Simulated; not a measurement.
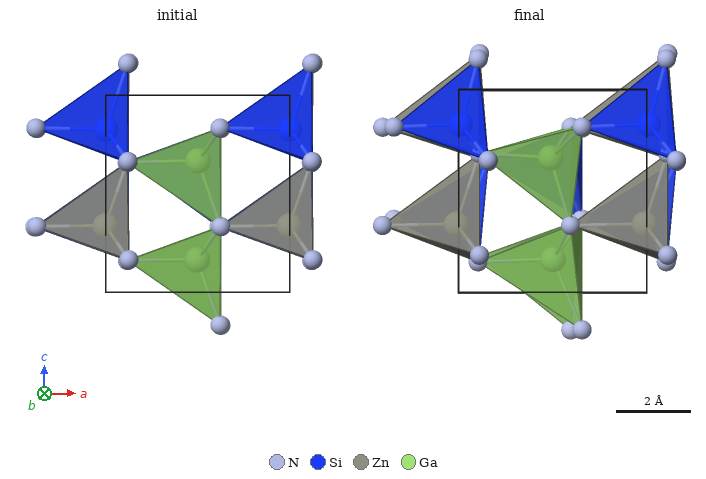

The structure of solid Zn₂Ga₃Si₃N₈ (a generated structure, set up in P1) (coarse preliminary run) before (left) and after (right) a relaxation, at one scale.

A polyhedral model of the cell of the calculation, seen along the b axis.

Case: elements placed on the wurtzite lattice with like neighbours.

These are results of DFT PBE, scalar-relativistic, plane waves, PAW, not measurements.

Input
```yaml
crystal:
  lattice:
    - [0.0, 0.0, -4.99661258]
    - [3.08432874, 5.34221408, 0.0]
    - [3.08432876, -5.34221408, 0.0]
  atoms:
    - { symbol: "N", position: [0.627162631, 0.1673359711, 0.3331104608] }
    - { symbol: "N", position: [0.6215334939, 0.1673002188, 0.8341285619] }
    - { symbol: "N", position: [0.6160344818, 0.6612656092, 0.3316849477] }
    - { symbol: "N", position: [0.6264227113, 0.6646712264, 0.83168451] }
    - { symbol: "N", position: [0.1175831992, 0.3263620336, 0.6585949647] }
    - { symbol: "N", position: [0.1197192663, 0.3261287587, 0.1610158217] }
    - { symbol: "N", position: [0.1223294635, 0.8330123213, 0.6641463955] }
    - { symbol: "N", position: [0.1263665752, 0.8351004435, 0.1647877819] }
    - { symbol: Si, position: [0.0032268649, 0.1633144345, 0.8270668538] }
    - { symbol: Si, position: [0.0061653203, 0.6736185605, 0.3395259413] }
    - { symbol: Si, position: [0.502540743, 0.8313992668, 0.6655245073] }
    - { symbol: Zn, position: [9.76034e-05, 0.1671626444, 0.3374188524] }
    - { symbol: Zn, position: [0.0022927687, 0.6623177187, 0.8354128533] }
    - { symbol: Ga, position: [0.5028551952, 0.3323637017, 0.6672732439] }
    - { symbol: Ga, position: [0.4977315307, 0.3400151776, 0.165204598] }
    - { symbol: Ga, position: [0.5044649646, 0.8359965816, 0.1678059169] }
  symmetry: { detect: false }
basis:
  ecutwfc: 420
kpoints:
  mp_grid: { grid: [3, 3, 3], shift: [0.0, 0.0, 0.0] }
hamiltonian:
  xc: pbe
scf:
  occupations: { method: gaussian, width: 0.1 }
  lower_state_search: "off"
output:
  forces: true
  stress: true
  eigenvalues: true
relax:
  adjacent_minimum: "off"
  f_tol: 0.04
  max_steps: 50
  cell: { stress_tol: 0.3 }
```

Command:
```bash
dft run input.yaml --threads 4 --pin off --max-ram 9216MiB --backend cpu --events-out ev --progress --plain --runs-dir out
```

### Summarise the run.

Over 7 accepted moves (10 points after the start) the energy falls by 253 meV per atom. Largest force component: 5 eV/Å at the start, 0.008 eV/Å at the end. The pressure goes from 17.86 to 0.01 GPa. The line search rejected the trial step at point 3 of the run, counted from 0. The SCF was repeated twice at an unchanged geometry on a basis and grid sized afresh for the cell, which shifted the energy by 3.8 meV per atom at most. The atom that moves furthest relative to the cell is N3 (0.27 Å roughly along [3 2 3]). Largest moves by element: N 0.27 Å, Ga 0.08 Å, Si 0.08 Å, Zn 0.06 Å. The drawn cell changes as follows: a 4.997 → 5.107 Å (+2.2 %), b = c 6.169 → 6.370 Å (+3.3 %), α 120.0° → 120.5°; the volume changes by +8.4 %. Near-neighbour distances that change, for instance: N7–Zn13 1.923 → 2.208 Å, N3–Ga15 1.815 → 2.071 Å, N2–Ga14 1.870 → 2.124 Å, N3–Ga16 1.893 → 2.124 Å. Bond angles that change, for instance: Si10–N3–Si11 106.4° → 118.6°, Ga15–N3–Ga16 110.7° → 98.6°, Si9–N2–Si11 107.7° → 118.6°. The space group (tolerance 0.01 Å) goes from P1 (No. 1) to Cm (No. 8). Cost: 2.2 min on 4 threads of Arm Neoverse N1, on a shared host, peak memory 0.7 GiB.

Limits of the set-up: the k-point mesh may be coarse for a cell with partly filled bands.
